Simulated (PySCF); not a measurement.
**C₆H₆F₃N: runs on many settings**

Which settings matter for C₆H₆F₃N (`C#C[C@@H](/C=N/C)C(F)(F)F`)?

The runs use PySCF 2.14.0, with density-fitted response routines of our own; the level of theory stands in each step. All values are computed, except where a source is named. Atoms count from 0, in the outputs and in this text.

### Step 1. Starting geometry

16 atoms, charge 0, multiplicity 1; geometry from: GFN2-xTB.

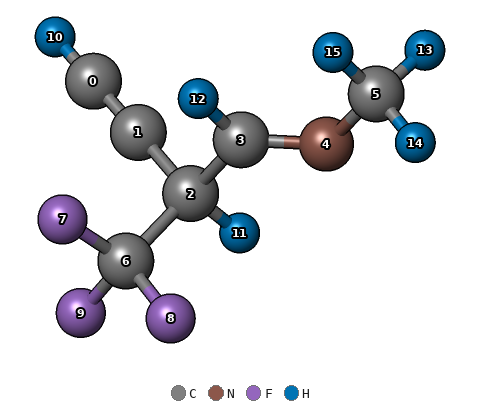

As it starts; carbon grey, nitrogen brown, fluorine purple, hydrogen blue, atoms numbered; sticks join atoms by distance.

### Step 2. NMR shieldings: mPW1PW91/6-31++G** in cyclohexane

The job: settings as JSON, then the geometry in Å.

```
{"job": {"kind": "nmr", "xc": "mPW1PW91", "basis": "6-31++G**", "solvent": "cyclohexane", "pop": true, "grid": 3}, "charge": 0, "multiplicity": 1}
C     -1.757527     2.454319     0.756481
C     -1.345501     1.437353     0.281478
C     -0.840941     0.178409    -0.239801
C      0.534662    -0.101319     0.310864
N      1.500710    -0.233010    -0.472324
C      2.813783    -0.493736     0.015934
C     -1.789417    -0.950895     0.164633
F     -1.919926    -1.064858     1.493244
F     -1.360958    -2.141785    -0.279139
F     -3.022264    -0.780802    -0.330778
H     -2.122156     3.357682     1.145488
H     -0.796653     0.204494    -1.334047
H      0.600598    -0.167849     1.405188
H      3.470892     0.294954    -0.350976
H      3.152441    -1.433708    -0.420245
H      2.874657    -0.550307     1.110072
```

Level: GIAO mPW1PW91/6-31++G** NMR shielding, non-relativistic, IEF-PCM cyclohexane.

On the command line:

```sh
> OMP_NUM_THREADS=1 python probes_run.py task.json out
```

One launch serves the whole session: the jobs run in the order shown.

What it wrote:

```text
coarse grid: 14560 points
cycle   1  E = -586.2082795151  dE =  1.664e+00  |g| = 9.110e-01  |ddm| = 1.559e+01
cycle   2  E = -586.0071308353  dE =  2.011e-01  |g| = 1.424e+00  |ddm| = 7.259e+00
cycle   3  E = -586.3630717070  dE = -3.559e-01  |g| = 1.781e-01  |ddm| = 5.177e+00
cycle   4  E = -586.3689230569  dE = -5.851e-03  |g| = 9.277e-02  |ddm| = 1.326e+00
cycle   5  E = -586.3708668655  dE = -1.944e-03  |g| = 2.060e-02  |ddm| = 4.086e-01
cycle   6  E = -586.3709576139  dE = -9.075e-05  |g| = 6.807e-03  |ddm| = 1.114e-01
cycle   7  E = -586.3709677613  dE = -1.015e-05  |g| = 2.409e-03  |ddm| = 3.172e-02
cycle   8  E = -586.3709690265  dE = -1.265e-06  |g| = 2.871e-04  |ddm| = 8.623e-03
final grid: 200248 points
cycle   9  E = -586.3269458550  dE = -4.556e-05  |g| = 7.292e-03  |ddm| = 8.025e-01
cycle  10  E = -586.3269406500  dE =  5.205e-06  |g| = 9.359e-03  |ddm| = 6.352e-02
cycle  11  E = -586.3269574081  dE = -1.676e-05  |g| = 1.254e-03  |ddm| = 4.121e-02
cycle  12  E = -586.3269577440  dE = -3.359e-07  |g| = 3.867e-04  |ddm| = 5.892e-03
cycle  13  E = -586.3269577741  dE = -3.016e-08  |g| = 1.709e-04  |ddm| = 1.359e-03
cycle  14  E = -586.3269577804  dE = -6.287e-09  |g| = 5.020e-05  |ddm| = 1.201e-03
cycle  15  E = -586.3269577809  dE = -5.055e-10  |g| = 1.632e-05  |ddm| = 2.801e-04
converged SCF energy = -586.3269577809

GIAO shielding tensors (ppm)
atom      isotropic    diamagn.    paramagn.     s11        s22        s33       span
  0 C      123.702     230.223    -106.521     59.025     62.022    250.061    191.036
  1 C      125.495     277.259    -151.764     41.000     42.984    292.501    251.501
  2 C      150.011     240.397     -90.386    140.904    148.652    160.476     19.572
  3 C       49.074     265.004    -215.930    -43.427     73.457    117.191    160.618
  4 N      -79.507     319.620    -399.127   -399.749    -97.667    258.896    658.645
  5 C      149.879     241.265     -91.386    127.202    133.090    189.345     62.143
  6 C       68.506     246.692    -178.186     67.917     68.289     69.312      1.395
  7 F      270.735     468.794    -198.059    193.352    272.040    346.814    153.461
  8 F      266.024     465.107    -199.083    184.585    267.769    345.720    161.135
  9 F      262.982     471.219    -208.237    182.969    255.155    350.823    167.854
 10 H       29.694      33.526      -3.832     24.487     24.645     39.950     15.464
 11 H       27.643      25.811       1.832     25.236     26.573     31.119      5.883
 12 H       23.889      32.338      -8.448     22.314     23.539     25.815      3.501
 13 H       27.923      27.609       0.314     25.114     26.515     32.140      7.025
 14 H       27.891      27.527       0.364     25.124     26.574     31.975      6.850
 15 H       28.617      26.405       2.212     26.051     27.517     32.281      6.230
```

It took 42 s on 1 thread of Arm Neoverse V1, shared host; peak memory 1.1 GiB.

No reference compound was run at this level, so shieldings alone are listed. Atoms listed in one row are averaged.

| atoms | environment | σ (ppm) |
| --- | --- | --- |
| C3 | C=N carbon | 49.1 |
| C6 | CF3 carbon | 68.5 |
| C0 | terminal alkyne carbon | 123.7 |
| C1 | alkyne carbon | 125.5 |
| C5 | methyl carbon bonded to N | 149.9 |
| C2 | propargylic sp3 CH | 150.0 |
| H12 | hydrogen on a C=N carbon | 23.89 |
| H11 | hydrogen on a propargylic sp3 CH | 27.64 |
| H13, H14, H15 | hydrogen on a methyl carbon bonded to N | 28.14 |
| H10 | hydrogen on a terminal alkyne carbon | 29.69 |
| N4 | imine nitrogen | -79.5 |
| F7, F8, F9 | fluorine of a CF3 group | 266.6 |

The run also stored atomic charges by several schemes (e):

| atoms | IAO | Hirshfeld | ESP fit |
| --- | --- | --- | --- |
| C0 | -0.22 | -0.10 | -0.57 |
| C1 | -0.04 | -0.05 | 0.26 |
| C2 | -0.19 | -0.04 | -0.55 |
| C3 | 0.03 | 0.03 | 0.53 |
| N4 | -0.26 | -0.15 | -0.49 |
| C5 | -0.32 | -0.08 | -0.26 |
| C6 | 0.83 | 0.27 | 0.66 |
| F7, F8, F9 | -0.29 | -0.10 | -0.21 |

IAO charges:

C0 -0.22; C1 -0.04; C2 -0.19; C3 0.03; N4 -0.26; C5 -0.32; C6 0.83; F7 -0.29; F8 -0.29; F9 -0.28; H10 0.22; H11 0.21; H12 0.13; H13 0.17; H14 0.17; H15 0.12

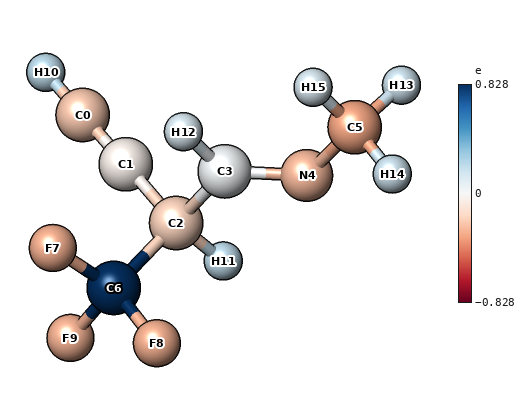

IAO charges, as colours on the atoms.

Mulliken charges and Mayer bond orders break down with diffuse functions, so they are left out here.

With diffuse functions Mulliken charges and Mayer bond orders lose their meaning; the other schemes are steadier.

### Step 3. J couplings: BHandHLYP/3-21G

Settings changed since step 2:

```diff
@@ -1,2 +1,2 @@
-{"job": {"kind": "nmr", "xc": "mPW1PW91", "basis": "6-31++G**", "solvent": "cyclohexane", "pop": true, "grid": 3}, "charge": 0, "multiplicity": 1}
+{"job": {"kind": "j", "xc": "BHandHLYP", "basis": "3-21G"}, "charge": 0, "multiplicity": 1}
 C     -1.757527     2.454319     0.756481
```

Method: BHandHLYP/3-21G indirect spin-spin coupling, non-relativistic, gas phase.

What it wrote:

```text
coarse grid: 14560 points
cycle   1  E = -582.6996765650  dE =  1.744e+00  |g| = 9.475e-01  |ddm| = 4.408e+00
cycle   2  E = -582.6715925009  dE =  2.808e-02  |g| = 1.129e+00  |ddm| = 2.238e+00
cycle   3  E = -582.8955439918  dE = -2.240e-01  |g| = 1.202e-01  |ddm| = 1.253e+00
cycle   4  E = -582.8977977689  dE = -2.254e-03  |g| = 7.773e-02  |ddm| = 1.861e-01
cycle   5  E = -582.8991925973  dE = -1.395e-03  |g| = 1.112e-02  |ddm| = 7.965e-02
cycle   6  E = -582.8992178746  dE = -2.528e-05  |g| = 4.471e-03  |ddm| = 1.542e-02
cycle   7  E = -582.8992229186  dE = -5.044e-06  |g| = 1.872e-03  |ddm| = 5.444e-03
final grid: 145288 points
cycle   8  E = -582.9563856177  dE = -9.125e-06  |g| = 2.318e-03  |ddm| = 1.194e-02
cycle   9  E = -582.9563854073  dE =  2.104e-07  |g| = 2.616e-03  |ddm| = 4.561e-03
cycle  10  E = -582.9563867759  dE = -1.369e-06  |g| = 3.098e-04  |ddm| = 2.420e-03
cycle  11  E = -582.9563867951  dE = -1.921e-08  |g| = 1.208e-04  |ddm| = 4.247e-04
cycle  12  E = -582.9563867981  dE = -2.983e-09  |g| = 4.879e-05  |ddm| = 1.572e-04
cycle  13  E = -582.9563867986  dE = -5.241e-10  |g| = 1.126e-05  |ddm| = 5.681e-05
converged SCF energy = -582.9563867986

Indirect spin-spin couplings (Hz)
  i      j    bonds     total        FC       PSO       DSO        SD
  0 C    8 F    4      1.039     1.615    -0.223    -0.318    -0.036
  0 C   10 H    1    179.544   180.396    -1.480     0.628         -
  0 C   11 H    3      7.835     7.767     0.425    -0.356         -
  0 C   12 H    4     -0.194    -0.112    -0.017    -0.066         -
  0 C   13 H    6      0.212     0.294     0.022    -0.104         -
  1 C    7 F    3     -1.637    -1.718    -0.148     0.224     0.006
  1 C    8 F    3      7.214     7.044     0.363    -0.242     0.050
  1 C    9 F    3     -1.894    -1.979    -0.149     0.215     0.018
  1 C   10 H    2     18.107    14.859     4.352    -1.104         -
  1 C   11 H    2    -14.167   -14.228    -0.057     0.118         -
  1 C   12 H    3      1.956     1.741     0.006     0.208         -
  1 C   13 H    5      2.276     2.303     0.050    -0.078         -
  1 C   14 H    5      2.133     2.231     0.098    -0.197         -
  2 C    7 F    2     21.340    21.761    -1.823     0.211     1.190
  2 C    8 F    2     36.657    37.815    -2.167     0.230     0.779
  2 C    9 F    2     25.390    26.512    -2.316     0.213     0.980
  2 C   10 H    3      3.525     3.754     0.148    -0.377         -
  2 C   11 H    1    127.852   125.718     0.682     1.452         -
  2 C   12 H    2      8.003     7.968    -0.053     0.088         -
  2 C   13 H    4     -2.127    -2.013     0.071    -0.184         -
  2 C   14 H    4     -2.243    -2.127     0.072    -0.189         -
  2 C   15 H    4     -0.604    -0.528     0.081    -0.157         -
  3 C    7 F    3     -0.893    -0.699    -0.314     0.240    -0.120
  3 C    8 F    3     -2.022    -2.189    -0.186     0.255     0.098
  3 C    9 F    3      5.658     5.651     0.162    -0.227     0.073
  3 C   10 H    4     -2.533    -2.369     0.024    -0.188         -
  3 C   11 H    2     -7.894    -7.845    -0.178     0.129         -
  3 C   12 H    1    130.607   129.493    -0.185     1.300         -
  3 C   13 H    3     11.457    11.874    -0.011    -0.406         -
  3 C   14 H    3     11.900    12.312    -0.019    -0.394         -
  3 C   15 H    3      6.389     6.735    -0.477     0.132         -
  4 N    9 F    4     -1.444    -1.605     0.002     0.090     0.069
  4 N   10 H    5      0.229     0.135     0.012     0.082         -
  4 N   11 H    3     -1.689    -1.820     0.243    -0.112         -
  4 N   12 H    2      6.099     4.414     1.511     0.174         -
  4 N   13 H    2      2.957     2.737     0.185     0.035         -
  4 N   14 H    2      3.103     2.896     0.175     0.033         -
  4 N   15 H    2      0.858     0.410     0.358     0.090         -
  5 C    8 F    5     -0.290    -0.264     0.020    -0.052     0.006
  5 C    9 F    5      0.835     0.887     0.155    -0.216     0.008
  5 C   10 H    6     -0.218    -0.108     0.043    -0.154         -
  5 C   11 H    4     -0.709    -0.565     0.080    -0.223         -
  5 C   12 H    3      8.177     8.330    -0.182     0.028         -
  5 C   13 H    1    112.749   111.171     0.812     0.766         -
  5 C   14 H    1    112.676   111.095     0.811     0.770         -
  5 C   15 H    1    104.558   102.912     0.841     0.805         -
  6 C    7 F    1   -269.343  -254.882   -22.721     1.773     6.486
  6 C    8 F    1   -265.913  -252.048   -22.240     1.756     6.619
  6 C    9 F    1   -268.188  -253.369   -23.000     1.750     6.431
  6 C   10 H    4     -2.873    -2.740     0.037    -0.170         -
  6 C   11 H    2     -7.239    -7.689    -0.026     0.476         -
  6 C   12 H    3      1.343     1.085    -0.052     0.310         -
  6 C   13 H    5      1.900     1.972     0.087    -0.159         -
  6 C   14 H    5      2.241     2.264     0.039    -0.062         -
  7 F    8 F    2    113.136    76.752    -9.352     0.370    45.366
  7 F    9 F    2    119.236    82.501    -8.863     0.338    45.260
  7 F   10 H    5     -0.548    -0.203     0.149    -0.530     0.035
  7 F   11 H    3      9.784    10.992     0.551    -1.757    -0.002
  7 F   12 H    4      1.525     0.745    -0.627     1.496    -0.088
  7 F   13 H    6     -0.241     0.078     0.401    -0.699    -0.022
  7 F   15 H    6      0.197     0.118     0.084     0.011    -0.017
  8 F    9 F    2    119.942    79.086    -5.079     0.308    45.627
  8 F   10 H    5     -0.902    -0.225     0.387    -1.120     0.056
  8 F   11 H    3     -1.856    -2.446     0.555     0.534    -0.500
  8 F   12 H    4      0.547     0.053     0.673    -0.028    -0.150
  8 F   14 H    6      0.313     0.330    -0.207     0.154     0.036
  9 F   10 H    5     -0.598    -0.219     0.147    -0.561     0.034
  9 F   11 H    3     -0.520    -1.249     0.659     0.520    -0.449
  9 F   12 H    4     -0.259     0.267     0.616    -1.167     0.025
  9 F   14 H    6      0.278     0.560     0.422    -0.694    -0.009
  9 F   15 H    6     -0.418    -0.106     0.470    -0.773    -0.009
 10 H   11 H    4     -5.105    -4.188     0.439    -1.356         -
 10 H   12 H    5     -0.418     0.067     0.112    -0.597         -
 10 H   13 H    7     -0.398    -0.076     0.110    -0.432         -
 10 H   14 H    7     -0.524    -0.019     0.247    -0.752         -
 10 H   15 H    7     -0.313     0.005     0.120    -0.438         -
 11 H   12 H    3      4.603     5.903     1.023    -2.324         -
 11 H   15 H    5     -0.625     0.011     0.458    -1.094         -
 12 H   13 H    4     -4.697    -3.882     0.327    -1.142         -
 12 H   14 H    4     -4.888    -4.099     0.312    -1.102         -
 12 H   15 H    4      1.161     0.089    -0.891     1.963         -
 13 H   14 H    2    -21.919   -20.583     1.028    -2.364         -
 13 H   15 H    2    -13.324   -11.871     0.978    -2.431         -
 14 H   15 H    2    -13.589   -12.157     0.973    -2.405         -
```

It took 19 s on 1 thread of Arm Neoverse V1, shared host; peak memory 0.77 GiB.

This basis has no tight s functions, so the Fermi-contact terms are rough.

Beyond four bonds or across contacts, the largest of 1 Hz or more: C1–H13 2.3 Hz, C6–H14 2.2 Hz, C1–H14 2.1 Hz, C6–H13 1.9 Hz.

A choice of the couplings up to four bonds, sorted by the number of bonds, with means over like pairs; isotopes 13C, 19F, 1H, 15N:

| pair | bonds | J (Hz) | Fermi contact (Hz) | dihedral (°) |
| --- | --- | --- | --- | --- |
| C6–F7 | 1 | -267.8 | -253.4 | – |
| C0–H10 | 1 | 179.5 | 180.4 | – |
| C3–H12 | 1 | 130.6 | 129.5 | – |
| C2–H11 | 1 | 127.9 | 125.7 | – |
| C5–H13 | 1 | 110.0 | 108.4 | – |
| F7–F8 | 2 | 117.4 | 79.4 | – |
| C2–F7 | 2 | 27.8 | 28.7 | – |
| C1–H10 | 2 | 18.1 | 14.9 | – |
| H13–H14 | 2 | -16.3 | -14.9 | – |
| C1–H11 | 2 | -14.2 | -14.2 | – |
| C2–H12 | 2 | 8.0 | 8.0 | – |
| C3–H11 | 2 | -7.9 | -7.8 | – |
| C6–H11 | 2 | -7.2 | -7.7 | – |
| N4–H12 | 2 | 6.1 | 4.4 | – |
| C3–H13 | 3 | 9.9 | 10.3 | – |
| C5–H12 | 3 | 8.2 | 8.3 | 0 |
| C0–H11 | 3 | 7.8 | 7.8 | – |
| H11–H12 | 3 | 4.6 | 5.9 | -179 |
| C2–H10 | 3 | 3.5 | 3.8 | – |
| F7–H11 | 3 | 2.5 | 2.4 | – |
| C1–H12 | 3 | 2.0 | 1.7 | 59 |
| N4–H11 | 3 | -1.7 | -1.8 | 1 |
| C6–H12 | 3 | 1.3 | 1.1 | -61 |
| H10–H11 | 4 | -5.1 | -4.2 | – |
| C6–H10 | 4 | -2.9 | -2.7 | – |
| H12–H13 | 4 | -2.8 | -2.6 | – |
| C3–H10 | 4 | -2.5 | -2.4 | – |
| C2–H13 | 4 | -1.7 | -1.6 | – |

Means hide unlike values in this fixed geometry: C2–F7 from 21.3 to 36.7 Hz; H13–H14 from -21.9 to -13.3 Hz; C3–H13 from 6.4 to 11.9 Hz. They hold only if the pairs exchange fast.

The spin-dipole term was solved for some atoms only; pairs without it lack that part.

The response was solved for the nuclei of F, H alone, so couplings that need other nuclei can be missing.

Quadrupole couplings from the field gradients of the same density:

| atom | isotope | eQq/h (MHz) | η |
| --- | --- | --- | --- |
| N4 | 14N | -5.250 | 0.42 |

### Step 4. Ultraviolet spectrum: PBE0/cc-pVDZ in cyclohexane

Settings changed since step 3:

```diff
@@ -1,2 +1,2 @@
-{"job": {"kind": "j", "xc": "BHandHLYP", "basis": "3-21G"}, "charge": 0, "multiplicity": 1}
+{"job": {"kind": "uv", "xc": "PBE0", "basis": "cc-pVDZ", "solvent": "cyclohexane", "nstates": 6, "ntriplets": 2, "tda": true, "scf": {"damp": 0.1}}, "charge": 0, "multiplicity": 1}
 C     -1.757527     2.454319     0.756481
```

Method: TDA PBE0/cc-pVDZ, vertical, IEF-PCM cyclohexane (non-equilibrium linear response), core orbitals frozen in the response.

What it wrote:

```text
damping 0.10 in the first 6 cycles
final grid: 145288 points
cycle   1  E = -585.6806832321  dE =  1.699e+00  |g| = 9.670e-01  |ddm| = 7.671e+00
cycle   2  E = -585.5779705235  dE =  1.027e-01  |g| = 1.247e+00  |ddm| = 2.998e+00
cycle   3  E = -585.3616950937  dE =  2.163e-01  |g| = 1.570e+00  |ddm| = 3.584e+00
cycle   4  E = -584.5851888511  dE =  7.765e-01  |g| = 2.483e+00  |ddm| = 5.098e+00
cycle   5  E = -583.2353340178  dE =  1.350e+00  |g| = 3.339e+00  |ddm| = 7.447e+00
cycle   6  E = -565.2421320737  dE =  1.799e+01  |g| = 8.804e+00  |ddm| = 1.638e+01
cycle   7  E = -511.1926771517  dE =  5.405e+01  |g| = 1.160e+01  |ddm| = 3.362e+01
cycle   8  E = -561.1740256235  dE = -4.998e+01  |g| = 7.007e+00  |ddm| = 3.646e+01
cycle   9  E = -554.5305858017  dE =  6.643e+00  |g| = 7.666e+00  |ddm| = 2.663e+01
cycle  10  E = -584.2389378596  dE = -2.971e+01  |g| = 2.937e+00  |ddm| = 1.502e+01
cycle  11  E = -585.4683433598  dE = -1.229e+00  |g| = 1.294e+00  |ddm| = 4.537e+00
cycle  12  E = -585.7908399453  dE = -3.225e-01  |g| = 5.387e-01  |ddm| = 2.035e+00
cycle  13  E = -585.8367550425  dE = -4.592e-02  |g| = 2.889e-01  |ddm| = 9.562e-01
cycle  14  E = -585.8537298907  dE = -1.697e-02  |g| = 1.039e-01  |ddm| = 4.477e-01
cycle  15  E = -585.8560059406  dE = -2.276e-03  |g| = 5.050e-02  |ddm| = 2.125e-01
cycle  16  E = -585.8565533668  dE = -5.474e-04  |g| = 1.144e-02  |ddm| = 9.178e-02
cycle  17  E = -585.8565799412  dE = -2.657e-05  |g| = 4.533e-03  |ddm| = 2.153e-02
cycle  18  E = -585.8565838523  dE = -3.911e-06  |g| = 8.960e-04  |ddm| = 6.615e-03
cycle  19  E = -585.8565840108  dE = -1.586e-07  |g| = 2.215e-04  |ddm| = 1.670e-03
cycle  20  E = -585.8565840205  dE = -9.686e-09  |g| = 7.845e-05  |ddm| = 4.884e-04
cycle  21  E = -585.8565840218  dE = -1.256e-09  |g| = 3.539e-05  |ddm| = 1.613e-04
cycle  22  E = -585.8565840221  dE = -2.844e-10  |g| = 7.724e-06  |ddm| = 5.554e-05
converged SCF energy = -585.8565840221

Static polarisability (au): isotropic 74.729, principal 56.000 65.354 102.833

Singlet excitations
state   eV       nm        f      main configurations
  1   5.1047    242.9   0.00794   H->L 0.95
  2   6.4521    192.2   0.00580   H-1->L 0.51, H-2->L 0.32
  3   6.6579    186.2   0.05656   H-2->L 0.47, H-1->L 0.28
  4   6.9172    179.2   0.00300   H-1->L+1 0.38, H->L+1 0.33, H-2->L+1 0.19
  5   7.4193    167.1   0.01034   H->L+2 0.28, H-1->L+1 0.23, H->L+1 0.12
  6   7.5142    165.0   0.01555   H->L+1 0.45, H->L+2 0.18, H-2->L+1 0.18

Triplet excitations (Tamm-Dancoff, eV): 4.1882 4.9277
```

It took 41 s on 1 thread of Arm Neoverse V1, shared host; peak memory 1.1 GiB.

Frontier orbitals and where they lie:

| orbital | eV | atoms |
| --- | --- | --- |
| HOMO−3 | -8.87 | C3 31 %, N4 28 %, C5 12 % |
| HOMO−2 | -8.32 | C0 42 %, C1 38 %, N4 6 % |
| HOMO−1 | -8.21 | C0 43 %, C1 37 %, N4 6 % |
| HOMO | -7.41 | N4 61 %, C3 8 %, C5 7 % |
| LUMO | -0.39 | C3 39 %, N4 33 %, C0 7 % |
| LUMO+1 | 0.98 | C0 41 %, C1 34 %, C2 8 % |
| LUMO+2 | 1.37 | C0 34 %, C1 31 %, C3 10 % |

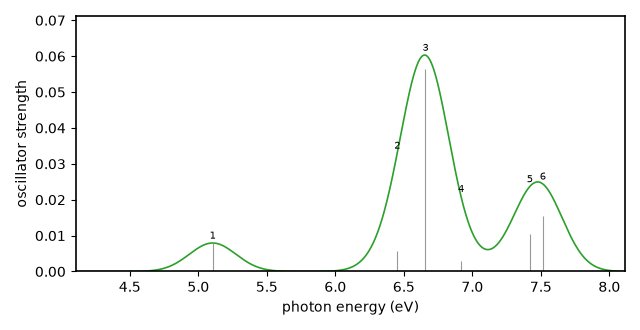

Absorption spectrum from the 6 singlet states computed; above the last one it falls off for lack of states. Lines are broadened to a width of 0.40 eV (Gaussian).

Further results of this job:

| property | computed |
| --- | --- |
| dipole moment (D) | 2.34 |
| polarisability (Å³) | 11.07 |
| HOMO–LUMO gap (eV) | 7.03 |
| −ε(HOMO) (eV) | 7.41 |

(Continued in part 2 of 2.)
